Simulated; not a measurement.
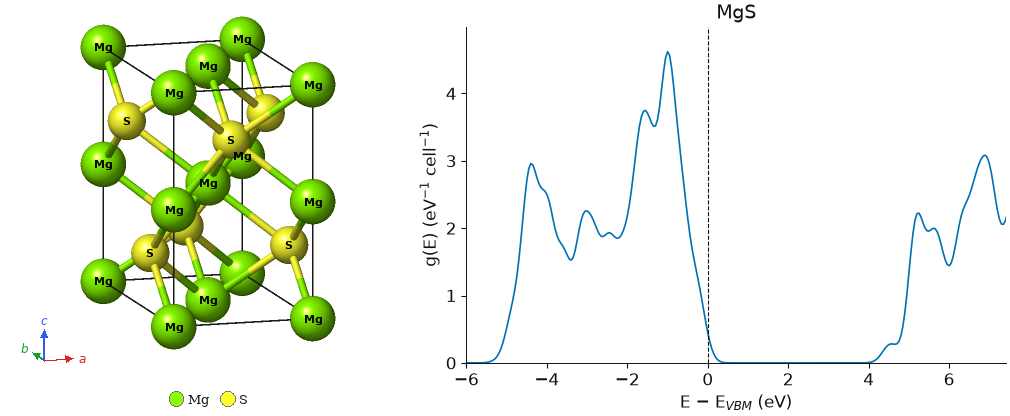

Density of states, beside the structure. Energies are counted from the top of the valence band. The curve is built from the levels of the k mesh with Gaussians 0.4 eV wide, which also blur the band edges.

System: MgS, space group Cmcm, 4 atoms in the cell, NiAs type, uniaxial (x) strain +2.6%.

DFT, HSE06, plane waves, PAW, no spin polarisation, 6×6×4 k mesh.

Metal or insulator, going by the density of states?

Answer. There is a gap; over the k points computed it is 4.42 eV (direct among those points).

How wide is the upper valence band?

Answer. The upper group of valence states starts about 5.2 eV under the valence-band top, with a gap beneath it; it holds about 12 electrons a cell.

Where is the tallest peak of the filled states in the window?

Answer. Within the window shown, the tallest peak of the filled states lies 1.0 eV under the valence-band top, at about 4.6 states per eV and cell.

Timing: the HSE06 single point behind this (4 atoms in its input) needed 43 s of wall time on 4 threads (processor not recorded). The program was a development build.
